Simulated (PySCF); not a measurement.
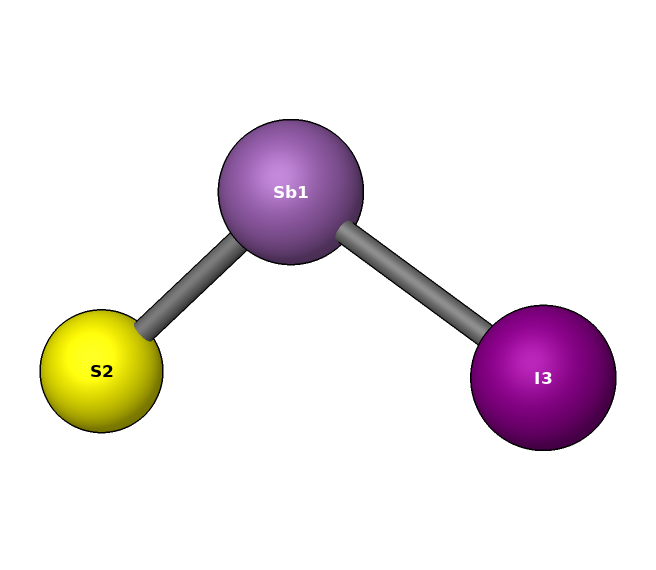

The questions are on Mulliken charges. The geometry was computed by an optimisation with PBE0/def2-TZVP with core potentials. Method: RKS-based PBE0, Sb def2-TZVP with ECP28, S def2-TZVP, I def2-TZVP with ECP28; scalar-relativistic core potentials; density fitting (PySCF 2.14.0).

Give the Mulliken charges atom by atom.

```
atom  value (e)
 Sb1       0.60
  S2      −0.39
  I3      −0.21
```

Mulliken values depend strongly on the basis set and can even reverse the polarity of a bond.

Run time: the PySCF run behind this (3 atoms in its input) took 82 s of wall time on 4 threads (processor not recorded).
